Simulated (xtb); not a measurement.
# CH6ClFSi2 (SMILES F[SiH2]C[SiH2]Cl) at GFN1-xTB

We compute a structure relaxation of CH6ClFSi2. 

Program for the calculation: xtb 6.7.1.

1 further run of the same task is left out (set aside as unsound or not needed).

**1. Starting point**

CH6ClFSi2 has 11 atoms, charge 0, and is taken as a singlet. As SMILES, `F[SiH2]C[SiH2]Cl`. All atoms were displaced at random from a relaxed shape. The run starts from this shape.

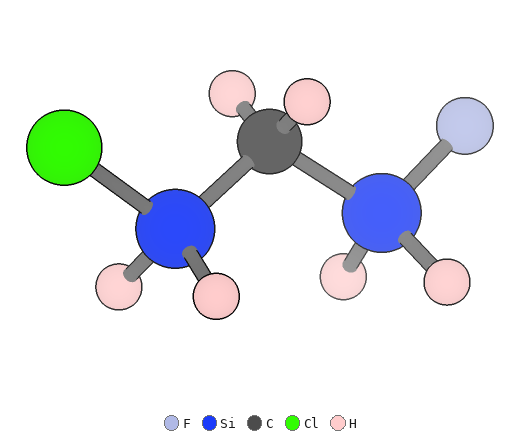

The structure, seen from a chosen angle (fluorine light blue, silicon blue, carbon dark grey, chlorine green, hydrogen pink).

**2. A structure relaxation at GFN1-xTB**

File .CHRG:

```
0
```

File .UHF:

```
0
```

File xtb.inp:

```
$opt
   engine=rf
$end
```

File struc.tmol:

```
$coord
     -5.293803176482     -1.541657469731      0.331722523917  f
     -2.646448053971     -0.747556757641     -1.104677200672  si
     -0.288428898402     -0.053233584931      1.303249621848  c
      2.671808178563      0.984282749273     -0.051192680716  si
      5.033739067211      2.130174876723      2.610070826072  cl
     -3.415925634657      1.060533198401     -2.979436694391  h
     -1.879634987120     -3.414243778406     -2.541832815712  h
      0.028761631617     -1.466616445322      2.540018678632  h
     -1.068999171440      1.697824436670      2.121085294064  h
      2.538563589516      3.156598518575     -1.708860437238  h
      3.937112099829     -1.136273421476     -1.202243760487  h
$end
```

On the command line:

```console
$ xtb struc.tmol --opt normal --gfn 1 --input xtb.inp > struc.out 2> xtb.err
```

What it wrote:

```text
* xtb version 6.7.1
[...]
          :  # basis functions                  50          :
[...]
          :  # electrons                        32          :
[...]
          :  Hamiltonian                  GFN1-xTB          :
[...]
          :  net charge                          0          :
          :  unpaired electrons                  0          :
[...]
   *** convergence criteria satisfied after 11 iterations ***
[...]
   *** GEOMETRY OPTIMIZATION CONVERGED AFTER 10 ITERATIONS ***
[...]
   *** convergence criteria satisfied after 3 iterations ***
[...]
         ::                     SUMMARY                     ::
         :::::::::::::::::::::::::::::::::::::::::::::::::::::
         :: total energy             -18.623387687389 Eh    ::
         :: gradient norm              0.000443255509 Eh/a0 ::
         :: HOMO-LUMO gap              6.266112086989 eV    ::
         ::.................................................::
         :: SCC energy               -18.736441132354 Eh    ::
         :: -> electrostatic           0.014742332808 Eh    ::
         :: repulsion energy           0.117363434880 Eh    ::
         :: dispersion energy         -0.004309989915 Eh    ::
         :: halogen bond corr.         0.000000000000 Eh    ::
         :: add. restraining           0.000000000000 Eh    ::
         :: total charge               0.000000000000 e     ::
         :::::::::::::::::::::::::::::::::::::::::::::::::::::
[...]
        16        2.0000           -0.4315313             -11.7426 (HOMO)
        17                         -0.2012559              -5.4765 (LUMO)
[...]
     #   Z sym  total        # sym  WBO       # sym  WBO       # sym  WBO
 ---------------------------------------------------------------------------
     1   9 f    1.327 --     2 si   1.286
     2  14 si   4.394 --     1 f    1.286     3 c    1.028     7 h    0.933
                             6 h    0.933
     3   6 c    3.942 --     2 si   1.028     4 si   1.026     9 h    0.881
                             8 h    0.881
     4  14 si   4.546 --     5 cl   1.447     3 c    1.026    11 h    0.932
                            10 h    0.932
     5  17 cl   1.510 --     4 si   1.447
     6   1 h    0.993 --     2 si   0.933
     7   1 h    0.993 --     2 si   0.933
     8   1 h    0.996 --     3 c    0.881
     9   1 h    0.996 --     3 c    0.881
    10   1 h    0.990 --     4 si   0.932
[...]
          | TOTAL ENERGY              -18.623387687389 Eh   |
          | GRADIENT NORM               0.000443255509 Eh/α |
          | HOMO-LUMO GAP               6.266112086989 eV   |
           -------------------------------------------------
[...]
```

Standard error:

```text
normal termination of xtb
```

It took 0.32 s on 1 thread of Intel Xeon at 2.70GHz, shared host.

Steps, from the record of the run:

```csv
step,energy from the first frame kept (eV)
0,0.0000
1,-0.7082
2,-0.8218
3,-0.8463
4,-0.8497
5,-0.8509
6,-0.8517
7,-0.8520
8,-0.8523
9,-0.8523
```

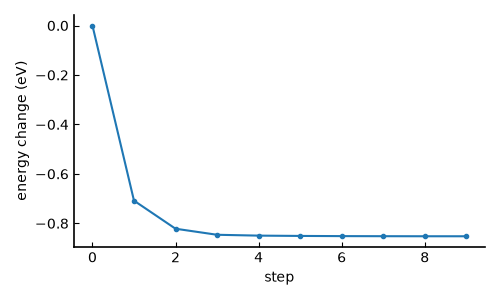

Energy along the run.

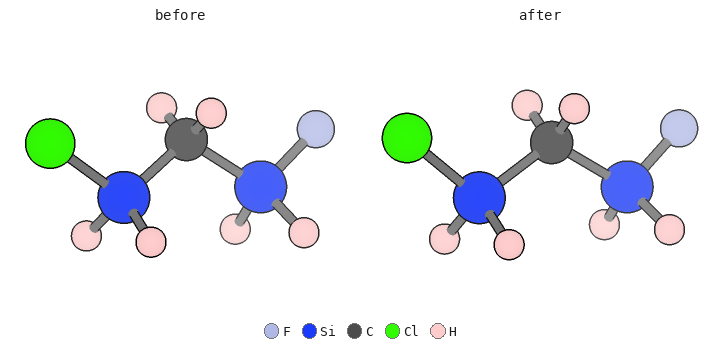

Before and after, at one scale.

After the run. Bond lengths: F1–Si2 1.591 Å, Si2–C3 1.904 Å, C3–Si4 1.910 Å, Si4–Cl5 2.010 Å, Si2–H6 1.447 Å, Si2–H7 1.447 Å, C3–H8 1.107 Å, C3–H9 1.106 Å, Si4–H10 1.453 Å, Si4–H11 1.453 Å. Some angles: F1–Si2–C3 108.9°, Si2–C3–Si4 120.0°, C3–Si4–Cl5 111.8°, F1–Si2–H6 104.9°, F1–Si2–H7 104.9°, C3–Si2–H6 112.6°, C3–Si2–H7 112.6°, Si2–C3–H8 107.5°, Si2–C3–H9 107.7°, Si4–C3–H8 108.2°.

**3. Summary of results**

At GFN1-xTB:

| quantity | value |
| --- | --- |
| total energy at the end | -18.62339 Eh |
| dipole moment | 0.29 D |
| HOMO energy | -11.74 eV |
| LUMO energy | -5.48 eV |
| HOMO–LUMO gap | 6.27 eV |
| dispersion energy | -11.32 kJ/mol |

What this shows: At the final geometry: Bond lengths: F1–Si2 1.591 Å, Si2–C3 1.904 Å, C3–Si4 1.910 Å, Si4–Cl5 2.010 Å, Si2–H6 1.447 Å, Si2–H7 1.447 Å, C3–H8 1.107 Å, C3–H9 1.106 Å, Si4–H10 1.453 Å, Si4–H11 1.453 Å. Some angles: F1–Si2–C3 108.9°, Si2–C3–Si4 120.0°, C3–Si4–Cl5 111.8°, F1–Si2–H6 104.9°, F1–Si2–H7 104.9°, C3–Si2–H6 112.6°, C3–Si2–H7 112.6°, Si2–C3–H8 107.5°, Si2–C3–H9 107.7°, Si4–C3–H8 108.2°. The optimisation took 10 steps and changed the energy by -0.852 eV.
